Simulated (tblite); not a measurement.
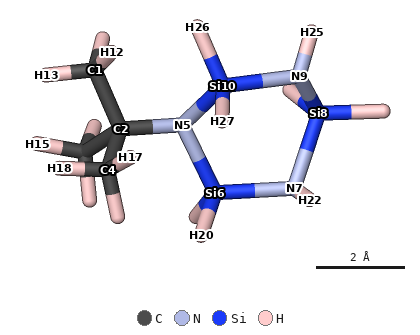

The starting structure (stick view, seen at a tilt; atoms are numbered from 1 in the order of the input). Bond lengths as drawn: C–C 1.51 to 1.52 Å, C–H 1.11 to 1.14 Å, C–N 1.44 Å, H–N 1.05 to 1.07 Å, H–Si 1.45 to 1.49 Å and N–Si 1.77 to 1.81 Å.

Geometry relaxation of C4H17N3Si3

C4H17N3Si3, SMILES CC(C)(C)N1[SiH2]N[SiH2]N[SiH2]1, computed with GFN2-xTB geometry optimisation, gas phase (tblite 0.8.0).

## Input
```
{"job": {"kind": "relax", "xc": "GFN2-xTB", "basis": "xTB"}, "charge": 0, "multiplicity": 1}
C     -1.929700     1.391500     0.298100
C     -1.322200     0.078700    -0.126600
C     -1.940500    -0.267300    -1.466400
C     -1.818600    -0.973100     0.832800
N      0.117800     0.152100    -0.204300
Si     0.897800    -1.356200    -0.695700
N      2.676000    -1.323200    -0.465500
Si     3.301600     0.374400    -0.370000
N      2.622000     1.041900     1.132200
Si     0.844200     0.840000     1.261700
H     -1.600100     2.187200    -0.406300
H     -1.706800     1.650600     1.353200
H     -3.043200     1.305400     0.206100
H     -1.828300    -1.335800    -1.736400
H     -3.054300    -0.062400    -1.356500
H     -1.561200     0.417200    -2.262600
H     -1.461300    -0.831900     1.878100
H     -2.945300    -0.922600     0.896000
H     -1.582200    -2.012300     0.531700
H      0.382600    -2.433600     0.148400
H      0.669700    -1.719900    -2.089000
H      2.855800    -1.712700     0.511100
H      2.857900     1.069300    -1.558800
H      4.761300     0.372500    -0.222900
H      2.926900     2.028600     1.326200
H      0.256400     2.168500     1.578100
H      0.603500    -0.100800     2.360200
```

The first line tells a small driver script what to run in tblite; the rest is the geometry in Å.

Command:
```bash
OMP_NUM_THREADS=1 python <driver script> task.json out
```

## The program's output
```
step      E/eV     max force
  0    -852.00286    2.290
  1    -852.38544    1.453
  2    -852.53324    0.752
  3    -852.59369    0.590
  4    -852.67844    0.611
  5    -852.71917    0.422
  6    -852.77119    0.587
  7    -852.82950    0.623
  8    -852.88160    0.587
  9    -852.91398    0.415
 10    -852.93934    0.335
 11    -852.96225    0.389
 12    -852.98511    0.373
 13    -853.00200    0.264
 14    -853.01404    0.233
 15    -853.02666    0.281
 16    -853.04276    0.344
 17    -853.05828    0.243
 18    -853.06944    0.206
 19    -853.07926    0.251
 20    -853.08981    0.373
 21    -853.09952    0.275
 22    -853.10571    0.141
 23    -853.10933    0.148
 24    -853.11267    0.197
 25    -853.11681    0.217
 26    -853.12069    0.133
 27    -853.12350    0.102
 28    -853.12545    0.107
 29    -853.12720    0.091
 30    -853.12887    0.082
 31    -853.13058    0.093
 32    -853.13247    0.106
 33    -853.13457    0.123
 34    -853.13662    0.093
 35    -853.13855    0.094
 36    -853.14059    0.096
 37    -853.14278    0.136
 38    -853.14470    0.119
 39    -853.14604    0.065
 40    -853.14706    0.064
 41    -853.14823    0.109
 42    -853.15005    0.154
 43    -853.15214    0.137
 44    -853.15382    0.087
 45    -853.15505    0.082
 46    -853.15635    0.107
 47    -853.15816    0.110
 48    -853.16047    0.120
 49    -853.16266    0.107
 50    -853.16461    0.118
 51    -853.16613    0.084
 52    -853.16789    0.080
 53    -853.16962    0.087
 54    -853.17183    0.101
 55    -853.17415    0.131
 56    -853.17698    0.130
 57    -853.18016    0.118
 58    -853.18392    0.123
 59    -853.18714    0.117
 60    -853.19064    0.229
 61    -853.19377    0.165
 62    -853.19854    0.137
 63    -853.20157    0.215
 64    -853.20453    0.139
 65    -853.20835    0.153
 66    -853.21202    0.119
 67    -853.21439    0.118
 68    -853.21633    0.094
 69    -853.21792    0.098
 70    -853.22014    0.112
 71    -853.22259    0.136
 72    -853.22590    0.117
 73    -853.22889    0.100
 74    -853.23181    0.146
 75    -853.23333    0.119
 76    -853.23480    0.105
 77    -853.23639    0.082
 78    -853.23750    0.093
 79    -853.23944    0.108
 80    -853.24085    0.074
 81    -853.24210    0.073
 82    -853.24323    0.070
 83    -853.24448    0.133
 84    -853.24557    0.102
 85    -853.24688    0.072
 86    -853.24824    0.062
 87    -853.24925    0.066
 88    -853.25068    0.075
 89    -853.25175    0.057
 90    -853.25264    0.058
 91    -853.25336    0.065
 92    -853.25407    0.056
 93    -853.25482    0.060
 94    -853.25561    0.060
 95    -853.25640    0.064
 96    -853.25714    0.049
 97    -853.25771    0.044
 98    -853.25815    0.072
 99    -853.25859    0.050
100    -853.25918    0.056
101    -853.25981    0.061
102    -853.26040    0.068
103    -853.26091    0.065
104    -853.26141    0.055
105    -853.26201    0.049
106    -853.26265    0.053
107    -853.26322    0.050
108    -853.26372    0.061
109    -853.26428    0.060
110    -853.26494    0.054
111    -853.26572    0.061
112    -853.26653    0.069
113    -853.26726    0.061
114    -853.26790    0.059
115    -853.26850    0.061
116    -853.26899    0.050
117    -853.26943    0.062
118    -853.26988    0.048
119    -853.27055    0.036
120    -853.27083    0.041
121    -853.27120    0.045
122    -853.27148    0.043
123    -853.27180    0.043
124    -853.27207    0.049
125    -853.27229    0.039
126    -853.27250    0.037
127    -853.27274    0.029
128    -853.27305    0.030
129    -853.27332    0.034
130    -853.27357    0.041
131    -853.27383    0.041
132    -853.27419    0.044
133    -853.27470    0.060
134    -853.27537    0.077
135    -853.27604    0.075
136    -853.27655    0.057
137    -853.27695    0.060
138    -853.27733    0.050
139    -853.27791    0.043
140    -853.27843    0.059
141    -853.27919    0.076
142    -853.27998    0.084
143    -853.28080    0.062
144    -853.28152    0.045
145    -853.28194    0.070
146    -853.28221    0.057
147    -853.28256    0.031
148    -853.28285    0.029
149    -853.28316    0.036
150    -853.28340    0.036
151    -853.28364    0.029
152    -853.28383    0.035
153    -853.28402    0.028
154    -853.28417    0.031
155    -853.28430    0.027
156    -853.28443    0.027
157    -853.28458    0.027
158    -853.28477    0.032
159    -853.28498    0.030
160    -853.28516    0.022
161    -853.28533    0.026
162    -853.28551    0.028
163    -853.28572    0.031
164    -853.28593    0.026
165    -853.28613    0.028
166    -853.28635    0.028
167    -853.28663    0.036
168    -853.28692    0.037
169    -853.28718    0.034
170    -853.28738    0.034
171    -853.28756    0.027
172    -853.28772    0.021
173    -853.28786    0.024
174    -853.28798    0.023
175    -853.28809    0.028
176    -853.28821    0.029
177    -853.28830    0.022
178    -853.28837    0.017
179    -853.28841    0.018
180    -853.28846    0.019
181    -853.28852    0.018
182    -853.28858    0.016
183    -853.28862    0.011
184    -853.28867    0.017
185    -853.28872    0.019
186    -853.28879    0.017
187    -853.28885    0.017
188    -853.28890    0.013
189    -853.28896    0.018
190    -853.28905    0.021
191    -853.28917    0.020
192    -853.28930    0.017
193    -853.28942    0.024
194    -853.28955    0.027
195    -853.28966    0.022
196    -853.28977    0.018
197    -853.28985    0.018
198    -853.28993    0.021
199    -853.29001    0.022
200    -853.29007    0.015
201    -853.29012    0.011
202    -853.29014    0.010
203    -853.29017    0.011
204    -853.29020    0.011
205    -853.29023    0.012
206    -853.29026    0.010
207    -853.29028    0.010
```

## Trajectory as extended XYZ (Å, eV, eV/Å), 4 of the 208 frames kept, from step=0 to step=207
```
27
Properties=species:S:1:pos:R:3:forces:R:3 step=0 energy=-852.00286
C    -1.9297    1.3915    0.2981   -0.9700   1.0850   0.0420
C    -1.3222    0.0787   -0.1266   -0.3600  -0.3830  -0.0750
C    -1.9405   -0.2673   -1.4664   -1.2510   0.3320  -0.9580
C    -1.8186   -0.9731    0.8328   -1.3870  -1.0910   1.4590
N     0.1178    0.1521   -0.2043    0.9410  -0.2930   0.8380
Si    0.8978   -1.3562   -0.6957    1.1100   0.2050   0.1340
N     2.6760   -1.3232   -0.4655   -0.6190   1.1180   1.9000
Si    3.3016    0.3744   -0.3700   -0.3570  -1.0550   0.7850
N     2.6220    1.0419    1.1322   -0.6560   0.9560  -0.8260
Si    0.8442    0.8400    1.2617    0.8630   0.3740  -0.3910
H    -1.6001    2.1872   -0.4063   -0.1500  -0.3570   0.7420
H    -1.7068    1.6506    1.3532   -0.1950  -0.0970  -0.8880
H    -3.0432    1.3054    0.2061    0.8620   0.2320   0.1480
H    -1.8283   -1.3358   -1.7364    0.1450   0.8150   0.0260
H    -3.0543   -0.0624   -1.3565    1.2090  -0.3900  -0.4280
H    -1.5612    0.4172   -2.2626   -0.2000  -0.7820   0.5070
H    -1.4613   -0.8319    1.8781   -0.1100  -0.0180  -0.8070
H    -2.9453   -0.9226    0.8960    1.0220  -0.0250  -0.1020
H    -1.5822   -2.0123    0.5317   -0.0890   0.7380   0.1080
H     0.3826   -2.4336    0.1484    0.2520  -0.2640   0.0310
H     0.6697   -1.7199   -2.0890    0.0210   0.2730  -0.1060
H     2.8558   -1.7127    0.5111   -0.1250   0.4130  -1.7980
H     2.8579    1.0693   -1.5588   -0.0100   0.0920  -0.2660
H     4.7613    0.3725   -0.2229   -0.1740  -0.0830   0.0590
H     2.9269    2.0286    1.3262   -0.4360  -1.5460  -0.2200
H     0.2564    2.1685    1.5781    0.4510  -0.3120  -0.1370
H     0.6035   -0.1008    2.3602    0.2150   0.0650   0.2240
27
Properties=species:S:1:pos:R:3:forces:R:3 step=69 energy=-853.21792
C    -2.0725    1.3701    0.3352    0.0050  -0.0200  -0.0030
C    -1.4829   -0.0121    0.0344    0.0250  -0.0010  -0.0540
C    -2.0048   -0.4184   -1.3480   -0.0060  -0.0150  -0.0260
C    -1.9698   -1.0241    1.0805    0.0160   0.0210  -0.0460
N    -0.0179    0.0322    0.0334   -0.0280  -0.0040  -0.0040
Si    0.8776   -1.1264   -0.9120   -0.0160   0.0280   0.0160
N     2.5273   -1.1861   -0.4081   -0.0420  -0.0250   0.0230
Si    3.4920    0.2155   -0.1579   -0.0020  -0.0430   0.0380
N     2.3999    1.3322    0.5648    0.0490   0.0670   0.0130
Si    0.8439    0.9664    1.2181    0.0040  -0.0130  -0.0330
H    -1.5845    2.1152   -0.2872    0.0060   0.0140   0.0370
H    -1.9414    1.6379    1.3782    0.0180   0.0100   0.0010
H    -3.1366    1.3824    0.1088   -0.0090  -0.0470   0.0440
H    -1.7571   -1.4489   -1.5782    0.0620  -0.0010  -0.0240
H    -3.0871   -0.3137   -1.3903   -0.0160  -0.0270   0.0590
H    -1.5759    0.2300   -2.1063    0.0330  -0.0400  -0.0120
H    -1.7057   -0.6873    2.0804   -0.0140   0.0120  -0.0280
H    -3.0489   -1.1506    1.0167    0.0140   0.0390   0.0320
H    -1.4961   -1.9874    0.9081   -0.0130   0.0120  -0.0160
H     0.3803   -2.5001   -0.7326    0.0350   0.0030   0.0210
H     0.8516   -0.7298   -2.3304   -0.0100   0.0090   0.0500
H     2.9317   -2.0796   -0.1978   -0.0470   0.0370  -0.0780
H     3.9787    0.7934   -1.4182   -0.0020  -0.0160   0.0190
H     4.5946   -0.1502    0.7409   -0.0060  -0.0230  -0.0240
H     2.7619    2.2493    0.7566   -0.0290  -0.0260   0.0160
H     0.2834    2.2918    1.4731   -0.0400   0.0590  -0.0100
H     0.9385    0.2247    2.4907    0.0180  -0.0100  -0.0100
27
Properties=species:S:1:pos:R:3:forces:R:3 step=138 energy=-853.27733
C    -2.1397    1.3077    0.4078    0.0000  -0.0180   0.0070
C    -1.4797   -0.0237    0.0385    0.0030  -0.0120   0.0080
C    -2.0782   -0.4794   -1.2952    0.0010   0.0040  -0.0010
C    -1.8250   -1.0563    1.1185    0.0060  -0.0100   0.0010
N    -0.0268    0.1160   -0.0661   -0.0060   0.0090  -0.0060
Si    0.8549   -1.0037   -1.0564   -0.0150  -0.0310   0.0170
N     2.4863   -1.1664   -0.5187    0.0230  -0.0190   0.0270
Si    3.5303    0.0437    0.1151    0.0250  -0.0010   0.0000
N     2.4565    1.3175    0.5361   -0.0060  -0.0140   0.0130
Si    0.8021    1.1905    1.0097   -0.0020   0.0000   0.0190
H    -1.8295    2.0903   -0.2783    0.0150  -0.0170  -0.0020
H    -1.8750    1.6026    1.4181    0.0070   0.0230  -0.0010
H    -3.2217    1.2099    0.3527   -0.0120  -0.0160   0.0080
H    -1.7422   -1.4774   -1.5533   -0.0140   0.0020  -0.0160
H    -3.1638   -0.4902   -1.2273   -0.0080   0.0020  -0.0080
H    -1.7853    0.2003   -2.0895    0.0040   0.0190  -0.0020
H    -1.4398   -0.7322    2.0813    0.0030   0.0080  -0.0020
H    -2.9031   -1.1808    1.1958    0.0030  -0.0030  -0.0030
H    -1.3765   -2.0148    0.8736    0.0020  -0.0100  -0.0070
H     0.3435   -2.3807   -0.9350    0.0010   0.0050  -0.0160
H     0.8053   -0.5365   -2.4524    0.0080   0.0000  -0.0150
H     2.9432   -2.0111   -0.8113   -0.0230  -0.0150  -0.0010
H     4.4818    0.5711   -0.8737   -0.0190   0.0100  -0.0060
H     4.2549   -0.5300    1.2619   -0.0350  -0.0020  -0.0150
H     2.8990    2.1764    0.8045    0.0110   0.0470   0.0140
H     0.3324    2.5776    0.8952    0.0110   0.0060   0.0040
H     0.6764    0.7059    2.4012    0.0170   0.0350  -0.0190
27
Properties=species:S:1:pos:R:3:forces:R:3 step=207 energy=-853.29028
C    -2.1502    1.2511    0.5222    0.0020  -0.0010   0.0020
C    -1.4755   -0.0376    0.0466   -0.0020  -0.0020  -0.0030
C    -2.0909   -0.3956   -1.3099   -0.0010  -0.0010  -0.0070
C    -1.7795   -1.1476    1.0598    0.0010  -0.0020  -0.0010
N    -0.0280    0.1290   -0.0804   -0.0030   0.0000   0.0040
Si    0.8681   -1.0006   -1.0490   -0.0040   0.0040   0.0080
N     2.4438   -1.2302   -0.3851    0.0000  -0.0020  -0.0030
Si    3.5088    0.0024    0.1688   -0.0070   0.0030   0.0020
N     2.4663    1.3374    0.4621    0.0030   0.0070  -0.0020
Si    0.7954    1.2988    0.8936    0.0030  -0.0030  -0.0020
H    -1.9292    2.0670   -0.1591    0.0000   0.0020   0.0000
H    -1.8132    1.5276    1.5157    0.0050   0.0000   0.0040
H    -3.2285    1.1080    0.5537   -0.0010  -0.0020  -0.0010
H    -1.7487   -1.3649   -1.6548   -0.0020  -0.0030  -0.0010
H    -3.1757   -0.4212   -1.2315   -0.0030  -0.0010  -0.0010
H    -1.8127    0.3510   -2.0483    0.0060   0.0010  -0.0040
H    -1.3623   -0.8844    2.0283   -0.0030  -0.0010   0.0000
H    -2.8535   -1.2872    1.1633    0.0020   0.0060   0.0050
H    -1.3347   -2.0839    0.7360    0.0040   0.0010   0.0000
H     0.3031   -2.3582   -1.0136    0.0000  -0.0010  -0.0030
H     0.9246   -0.4942   -2.4315    0.0020  -0.0040  -0.0020
H     2.8663   -2.1217   -0.5705   -0.0010   0.0000  -0.0020
H     4.4860    0.4327   -0.8411    0.0030  -0.0030   0.0010
H     4.1818   -0.5092    1.3720    0.0010   0.0010   0.0000
H     2.9254    2.2066    0.6656   -0.0020  -0.0010  -0.0010
H     0.3545    2.6731    0.6135    0.0010   0.0040   0.0010
H     0.6387    0.9780    2.3266   -0.0020  -0.0020   0.0040
```

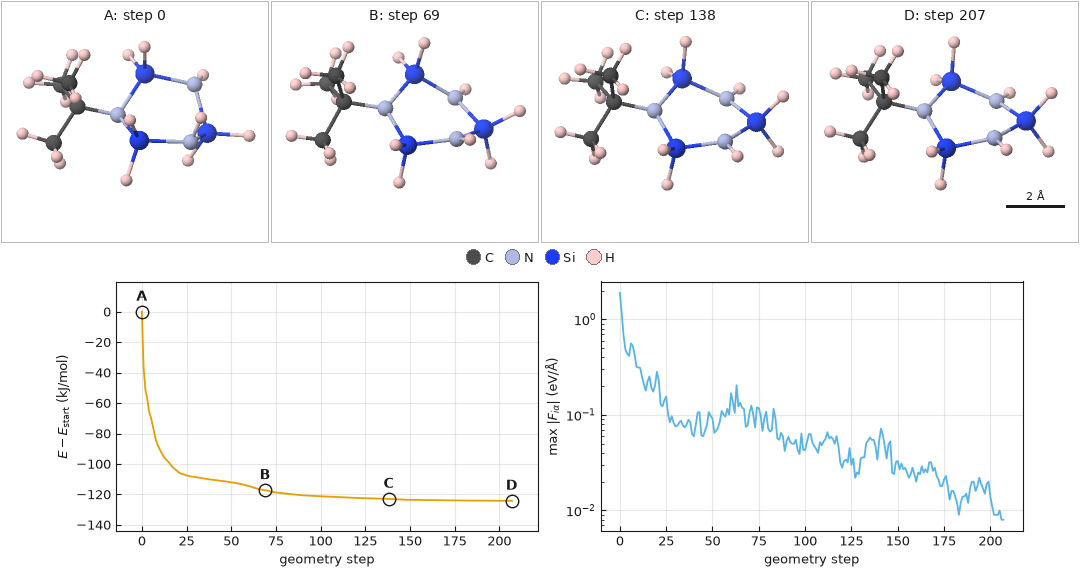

Frames of the relaxation (ball-and-stick view, seen at a tilt) above the curves, on which the letters mark them (steps are counted from 0).

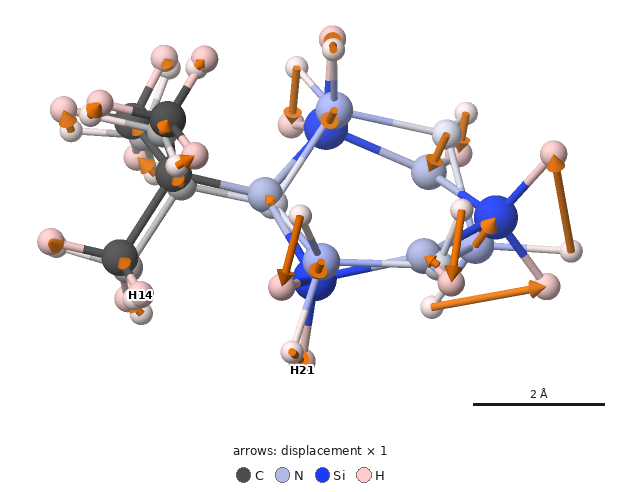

Start (faint) and end (solid) with the displacements as orange arrows, at true length (ball-and-stick view, seen at a tilt). The two geometries are laid on each other by the best rigid fit. The largest move after the best rigid fit is that of H24, 1.93 Å. By element the largest moves are H 1.93 Å, N 0.75 Å, Si 0.70 Å, C 0.33 Å. Distances before and after: N7–Si8 1.812 → 1.721 Å, N9–Si10 1.794 → 1.726 Å, N7–H22 1.067 → 1.004 Å, Si8–N9 1.779 → 1.719 Å. Among the angles that change: Si6–N7–Si8 111.5° → 126.4°, Si8–N9–Si10 113.4° → 127.8°, Si8–N7–H22 103.6° → 115.8°. After 207 geometry steps the energy has fallen by 124.2 kJ/mol. The largest force component goes from 1.9 to 0.008 eV/Å. (Atoms are counted from 1 in the order of the input.)

## Summary

```tsv
quantity	value
outcome	converged
total energy	−853.2903 eV
hardware	1 CPU thread, shared host
wall time	12 s
peak memory	0.18 GiB
```

Hardware: one thread of Intel Xeon at 2.5 GHz. The machine was shared with other jobs.
